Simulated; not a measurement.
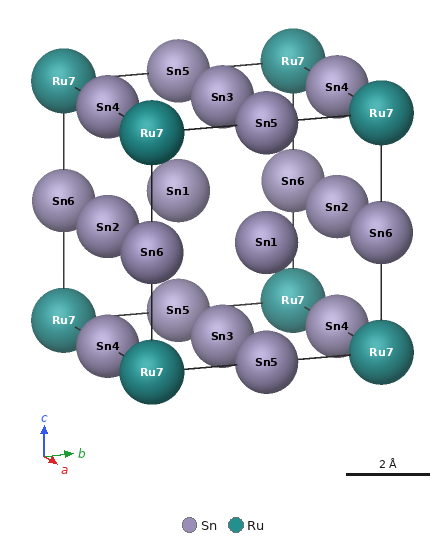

Figure 1. The structure as given in the input (spheres-only view of the cell of the calculation, seen slightly off an axis; atoms are numbered from 1 in the order of the input). An atom can appear more than once, as a periodic image.

# What a change does: single-point calculation on Sn₆Ru

System: Sn₆Ru (Pm-3m, 7 atoms in the cell).
Method of run A: DFT PBE, scalar-relativistic, plane waves, PAW, no spin polarisation.

The structure was made by a generator, so it may or may not be a known phase. Text and figures count atoms from 1; the logs count them from 0 in places.

## Input, run A
```yaml
crystal:
  lattice:
    - [5.95432555, 0.0, 0.0]
    - [0.0, 5.95432555, 0.0]
    - [0.0, 0.0, 5.95432555]
  atoms:
    - { symbol: Sn, position: [0.0, 0.5, 0.5] }
    - { symbol: Sn, position: [0.5, 0.0, 0.5] }
    - { symbol: Sn, position: [0.5, 0.5, 0.0] }
    - { symbol: Sn, position: [0.5, 0.0, 0.0] }
    - { symbol: Sn, position: [0.0, 0.5, 0.0] }
    - { symbol: Sn, position: [0.0, 0.0, 0.5] }
    - { symbol: Ru, position: [0.0, 0.0, 0.0] }
basis:
  ecutwfc: 420
kpoints:
  mp_grid: { grid: [4, 4, 4] }
hamiltonian:
  xc: pbe
scf:
  occupations: { method: gaussian, width: 0.1 }
  lower_state_search: "off"
output:
  forces: true
  stress: true
  eigenvalues: true
```

Command:
```bash
dft run input.yaml --threads 1 --pin off --max-ram 2560MiB --backend cpu --events-out ev --progress --plain --runs-dir out
```

Hardware: 1 thread of INTEL XEON PLATINUM @ 2.10GHz (Emerald Rapids), 24 GiB of memory available, shared host.

## Output, shortened to warnings, some set-up lines, iterations and results (run A)
```
Basis set: ecut = 420 eV, 4067 PW (Γ), exchange–correlation on 80×80×80 points (8 copies of the dense FFT grid, shifted against one another)
Symmetry: 48 space group operations
k-points: 10 of 64
Initial density: superposition of atomic densities (neutral atoms: chi_scale 0, normalization atom), corrected by the library's trained network
[...]
SCF iter   1: F=—  HF=-42020.480553 eV  |F-HF|=—  |Δ(HF+E_count)|=         —  Δρ=1.28e-2  dr2=1.27e0  ethr=1.77e-3  ⟨swp⟩=7.1  Hψ=2242  notcnv=0
SCF iter   2: F=—  HF=-42020.402496 eV  |F-HF|=—  |Δ(HF+E_count)|=   7.81e-2  Δρ=2.70e-3  dr2=1.24e-2  ethr=1.27e-3  ⟨swp⟩=1.7  Hψ=700  notcnv=0  defer=8
SCF iter   3: F=—  HF=-42020.404116 eV  |F-HF|=—  |Δ(HF+E_count)|=   1.62e-3  Δρ=1.26e-3  dr2=4.99e-3  ethr=1.24e-5  ⟨swp⟩=2.0  Hψ=1077  notcnv=0  defer=8
SCF iter   4: F=—  HF=-42020.403981 eV  |F-HF|=—  |Δ(HF+E_count)|=   1.35e-4  Δρ=2.86e-4  dr2=2.07e-4  ethr=4.99e-6  ⟨swp⟩=2.0  Hψ=1062  notcnv=0  defer=8
SCF iter   5: F=—  HF=-42020.403949 eV  |F-HF|=—  |Δ(HF+E_count)|=   3.20e-5  Δρ=3.45e-5  dr2=3.38e-6  ethr=2.07e-7  ⟨swp⟩=2.0  Hψ=1072  notcnv=0  defer=8
SCF iter   6: F=—  HF=-42020.403954 eV  |F-HF|=—  |Δ(HF+E_count)|=   4.91e-6  Δρ=7.80e-6  dr2=2.19e-7  ethr=3.38e-9  ⟨swp⟩=2.0  Hψ=762  notcnv=0  defer=8
SCF iter   7: F=-42020.403954 eV  HF=-42020.403954 eV  |F-HF|=2.16e-8  |Δ(HF+E_count)|=   2.05e-8  Δρ=2.70e-6  dr2=2.64e-8  ethr=1.00e-10  ⟨swp⟩=9.6  Hψ=2274  notcnv=0
SCF 1 converged in 7 iterations: F = -42020.403954 eV  dr2 = 2.64e-8
SCF converged after 7 iterations
Free energy (F): -42020.403954 eV
Harris-Foulkes:  -42020.403954 eV  (|F-HF|=2.16e-8)
Internal energy: -42020.374967 eV  (E = F + TS)
E sigma→0 (E₀):  -42020.389460 eV
Entropy (-TS):   -0.028988 eV (-4.141 meV/atom)
Fermi energy:    8.991711 eV
--- Per-component energies (eV) ---
  E_band       = -890.737127
  E_kinetic    = 1627.913086
  E_local      = -8403.218243  (includes V_loc(G=0)·N_el)
  E_nonlocal   = 152.855588
  E_hartree    = 4445.454925
  E_xc         = -2480.513671
  E_vxc        = -807.750367  (∫ρ·V_xc dr)
  E_paw        = -28277.544790  (= ΣΔE_a)
  E_vpaw       = -2351.436800  (= ΣTr[D̂ρ^β])
  E_aug_tail   = -0.000177  (compensation charges beyond the density's cutoff)
  E_ewald      = -9085.321684
  E_smearing   = -0.028988  (= −TS)
  E_closure    = 0.000000  (closes the sum)
  Σ components = -42020.403954   (vs F -42020.403954, Δ=0.00e0)
--- Forces (eV/Å), atoms counted from 1 ---
  atom   1  Sn     0.00000000    -0.00000000    -0.00000000
  atom   2  Sn    -0.00000000    -0.00000000    -0.00000000
  atom   3  Sn     0.00000000    -0.00000000     0.00000000
  atom   4  Sn     0.00000000    -0.00000000    -0.00000000
  atom   5  Sn     0.00000000    -0.00000000     0.00000000
  atom   6  Sn     0.00000000     0.00000000    -0.00000000
  atom   7  Ru    -0.00000000    -0.00000000     0.00000000
  max |Σ_I F_I| component: 8.80e-29 eV/Å
--- Stress (GPa, compression-positive) ---
       -2.390882       0.000000       0.000000
        0.000000      -2.390882       0.000000
        0.000000       0.000000      -2.390882
  P = ⅓ Tr σ = -2.3909 GPa (-23.909 kbar)
```

For run B the input was changed thus:
```diff
-    - [5.95432555, 0.0, 0.0]
-    - [0.0, 5.95432555, 0.0]
-    - [0.0, 0.0, 5.95432555]
+    - [5.855206151, 0.0, 0.0]
+    - [0.0, 5.855206151, 0.0]
+    - [0.0, 0.0, 5.855206151]
-    - { symbol: Ru, position: [0.0, 0.0, 0.0] }
+    - { symbol: Ru, position: [0.0, 0.0, 0.0], spin: 1.0 }
+  populations: true
+magnetization:
+  spin_polarized: true
```

Predict how the results change.

With the same functional and potentials, run B lies 12.2 meV per atom lower. The pressure goes from −2.39 to −0.13 GPa. The volume per atom goes from 30.16 to 28.68 Å³. With spin allowed, the absolute moment of the cell comes to 0.00 μB. The SCF takes 31 iterations against 7. The plane waves at Γ go from 4067 to 3887. On the same kind of shared host run B took about 5.7 times as long. The two runs start from different initial densities, which also moves the count.

## Output, shortened to warnings, some set-up lines, iterations and results (run B)
```
WARN: the starting moments were not kept: the SCF closed with an absolute magnetisation of 1.6e-5 μB, where they sum to 1 μB in size (1 site). That is at most 0.1 of that sum. Measured as dr2_m measures the in/out step, that magnetisation stands 6.9e-11 eV from none, at or under the dr2_threshold of 1.0e-7 eV: it is no larger than a step whose dr2_m would equal this threshold. The system may hold …
Basis set: ecut = 420 eV, 3887 PW (Γ), exchange–correlation on 80×80×80 points (8 copies of the dense FFT grid, shifted against one another)
Symmetry: 48 space group operations
k-points: 10 of 64
Initial density: superposition of atomic densities (chi_scale 0.1, normalization cell)
[...]
SCF iter   1: F=—  HF=-42020.948165 eV  |F-HF|=—  |Δ(HF+E_count)|=         —  Δρ=1.26e-2 (↑1.25e-2 ↓1.26e-2)  dr2=2.37e0  dr2_m=8.22e-2  M=0.893 μB ∫|m|=0.910 μB  β_m=0.30  …
SCF iter   2: F=—  HF=-42020.772185 eV  |F-HF|=—  |Δ(HF+E_count)|=   1.76e-1  Δρ=1.10e-2 (↑1.10e-2 ↓8.57e-3)  dr2=1.29e0  dr2_m=3.86e-2  M=0.904 μB ∫|m|=0.927 μB  β_m=0.30  …
SCF iter   3: F=—  HF=-42020.530073 eV  |F-HF|=—  |Δ(HF+E_count)|=   2.42e-1  Δρ=6.40e-3 (↑3.80e-3 ↓6.40e-3)  dr2=4.52e-1  dr2_m=2.72e-2  M=0.792 μB ∫|m|=0.852 μB  β_m=0.30  …
SCF iter   4: F=—  HF=-42020.479916 eV  |F-HF|=—  |Δ(HF+E_count)|=   5.02e-2  Δρ=3.71e-3 (↑2.93e-3 ↓3.71e-3)  dr2=4.35e-2  dr2_m=1.19e-2  M=0.785 μB ∫|m|=0.869 μB  β_m=0.30  …
SCF iter   5: F=—  HF=-42020.477183 eV  |F-HF|=—  |Δ(HF+E_count)|=   2.73e-3  Δρ=4.10e-3 (↑1.57e-3 ↓4.10e-3)  dr2=7.41e-2  dr2_m=1.27e-2  M=0.706 μB ∫|m|=0.802 μB  β_m=0.30  …
[... 22 lines ...]
SCF iter  28: F=—  HF=-42020.489314 eV  |F-HF|=—  |Δ(HF+E_count)|=   2.83e-6  Δρ=1.40e-5 (↑7.86e-6 ↓1.40e-5)  dr2=5.30e-7  dr2_m=1.18e-7  M=-0.002 μB ∫|m|=0.002 μB  β_m=0.92  …
SCF iter  29: F=-42020.489314 eV  HF=-42020.489314 eV  |F-HF|=1.83e-8  |Δ(HF+E_count)|=   1.96e-7  Δρ=4.47e-6 (↑2.91e-6 ↓4.47e-6)  dr2=5.72e-8  dr2_m=1.18e-8  M=-0.001 μB …
SCF iter  30: F=-42020.489314 eV  HF=-42020.489314 eV  |F-HF|=8.08e-10  |Δ(HF+E_count)|=   2.17e-8  Δρ=7.80e-7 (↑6.09e-7 ↓7.80e-7)  dr2=2.30e-9  dr2_m=3.94e-10  M=-0.000 μB …
SCF iter  31: F=-42020.489314 eV  HF=-42020.489314 eV  |F-HF|=1.60e-10  |Δ(HF+E_count)|=  4.87e-10  Δρ=1.59e-7 (↑1.59e-7 ↓7.64e-8)  dr2=2.41e-10  dr2_m=9.14e-12  M=-0.000 μB …
SCF 1 converged in 31 iterations: F = -42020.489314 eV  dr2 = 2.41e-10
SCF converged after 31 iterations
Magnetization: -0.0000 μB (50.0000 up, 50.0000 down)
Absolute magnetization: 0.0000 μB (∫|ρ↑−ρ↓|, with the PAW one-centre terms)
Spin contamination: 0.0000 ħ² per cell (⟨S²⟩ above its minimum at these occupations)
Per-site moments (μB) at R_I (Å): [(-1.1028983556583143e-7, 1.20763626864375), (-1.1028983512149745e-7, 1.20763626864375), (-1.1028983560086359e-7, 1.20763626864375), (2.8304176320503027e-7, 1.20763626864375), (2.830417628877617e-7, 1.20763626864375), (2.8304176321148185e-7, 1.20763626864375), …
Free energy (F): -42020.489314 eV
Harris-Foulkes:  -42020.489314 eV  (|F-HF|=1.60e-10)
Internal energy: -42020.459192 eV  (E = F + TS)
E sigma→0 (E₀):  -42020.474253 eV
Entropy (-TS):   -0.030122 eV (-4.303 meV/atom)
Fermi energy:    9.667606 eV
--- Per-component energies (eV) ---
  E_band       = -827.823743
  E_kinetic    = 1632.549316
  E_local      = -8161.915790  (includes V_loc(G=0)·N_el)
  E_nonlocal   = 153.151425
  E_hartree    = 4356.078951
  E_xc         = -2482.633422
  E_vxc        = -810.760047  (∫ρ·V_xc dr)
  E_paw        = -28278.567657  (= ΣΔE_a)
  E_vpaw       = -2353.005647  (= ΣTr[D̂ρ^β])
  E_aug_tail   = -0.000172  (compensation charges beyond the density's cutoff)
  E_ewald      = -9239.121841
  E_smearing   = -0.030122  (= −TS)
  E_closure    = 0.000000  (closes the sum)
  Σ components = -42020.489314   (vs F -42020.489314, Δ=0.00e0)
--- Forces (eV/Å), atoms counted from 1 ---
  atom   1  Sn     0.00000000     0.00000000    -0.00000000
  atom   2  Sn     0.00000000    -0.00000000     0.00000000
  atom   3  Sn     0.00000000     0.00000000     0.00000000
  atom   4  Sn     0.00000000    -0.00000000     0.00000000
  atom   5  Sn     0.00000000    -0.00000000    -0.00000000
  atom   6  Sn     0.00000000     0.00000000    -0.00000000
  atom   7  Ru    -0.00000000    -0.00000000     0.00000000
  max |Σ_I F_I| component: 2.08e-28 eV/Å
--- Stress (GPa, compression-positive) ---
       -0.131122      -0.000000       0.000000
        0.000000      -0.131122      -0.000000
        0.000000       0.000000      -0.131122
  P = ⅓ Tr σ = -0.1311 GPa (-1.311 kbar)
--- Löwdin populations: 7 sites ---
  site symbol       q [e]    m [muB]
     0     Sn     13.8932    -0.0000
     1     Sn     13.8932    -0.0000
     2     Sn     13.8932    -0.0000
     3     Sn     13.9937     0.0000
     4     Sn     13.9937     0.0000
     5     Sn     13.9937     0.0000
     6     Ru     16.0755    -0.0000
  spilling = 0.002636 (of n_electrons = 100.000000)
```

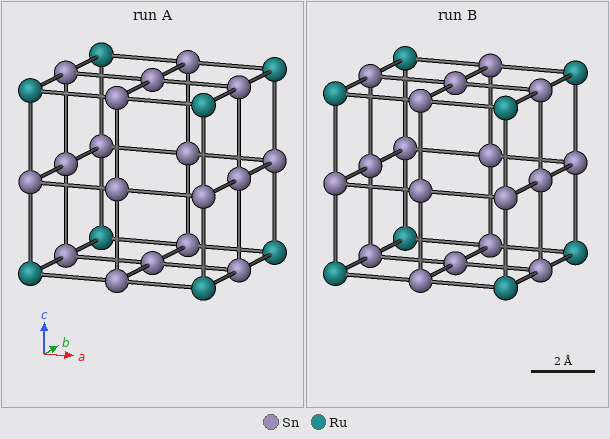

Figure 2. The two input geometries at one scale (ball-and-stick view of the cell of the calculation, seen slightly off an axis). No atom moves by more than 0.005 Å relative to the cell. The volume changes by −4.9 %, with a = b = c 5.954 → 5.855 Å (−1.7 %). Among the contacts that change: Sn–Sn 2.977 → 2.928 Å, Ru–Sn 2.977 → 2.928 Å.

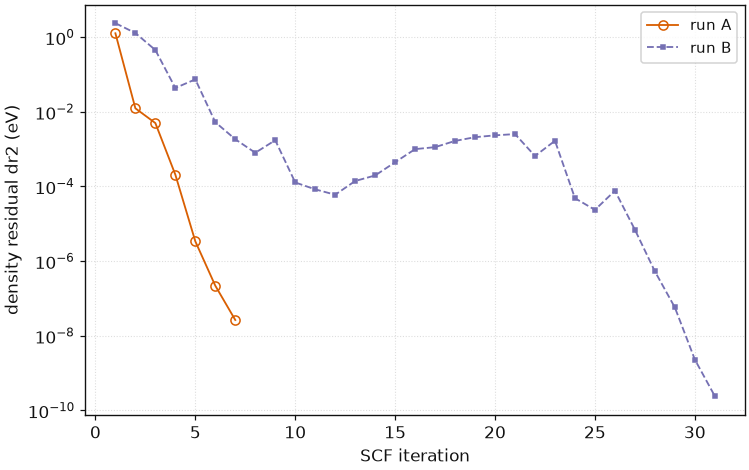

Figure 3. Convergence of the two runs: density residual dr2 against the SCF iteration. Run A takes 7 iterations in all, and run B takes 31.

## The two runs side by side

```tsv
quantity	run A	run B
outcome	converged	converged
free energy per atom (eV)	−6002.9149	−6002.9270
energy per atom, smearing taken to zero (eV)	−6002.9128	−6002.9249
gap on the mesh (eV)	0.00	0.00
pressure (GPa)	−2.39	−0.13
volume per atom (Å³)	30.16	28.68
largest force (eV/Å)	0.000	0.000
SCF iterations	7	31
irreducible k-points	10	10
plane waves at Γ	4067	3887
net moment of the cell (μB)	–	0.00
absolute moment of the cell (μB)	–	0.00
wall time (shared host)	4.4 s	25 s
```

For run B: Warnings: some starting moments were not kept.
